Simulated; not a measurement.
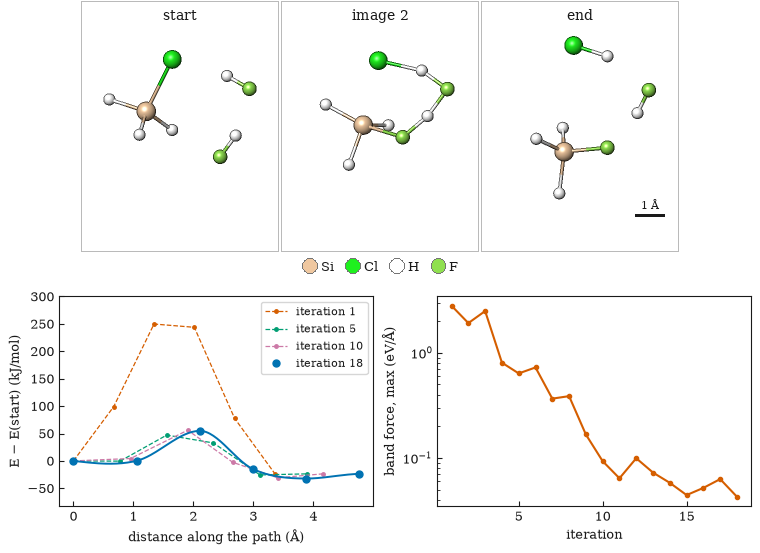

A nudged-elastic-band calculation for SiH$_{5}$ClF$_{2}$. Images are numbered from 0 (start) to 5 (end). The plot follows the band through its iterations. Style: ball-and-stick. Shown from a free direction.

Method: RKS PBE-D4/def2-SVP. Settings: 4 movable images; climbing image.

> Did the band converge, and can the barrier be trusted?

The run is converged, with reservations. The band converged in 18 iterations. The largest component of the band force went from 2.8 to 0.043 eV/Å. The climbing image converged on the top of the path. The largest force component is 0.66 eV/Å at the start and 0.94 eV/Å at the end; unless such forces sit on atoms held in place, that end is no minimum, and the barrier measured from it can be far off. The first iteration put the highest image at 249.8 kJ/mol. Relative to the start the highest point is image 2 at +54.8 kJ/mol and the end lies at −23.6 kJ/mol, but the profile dips to −32.1 kJ/mol at image 4 on the way, so an end point isn't at the bottom of its valley along this path.

Cost: 89 s on 4 threads of Intel Xeon @ 2.70GHz, on a shared host.
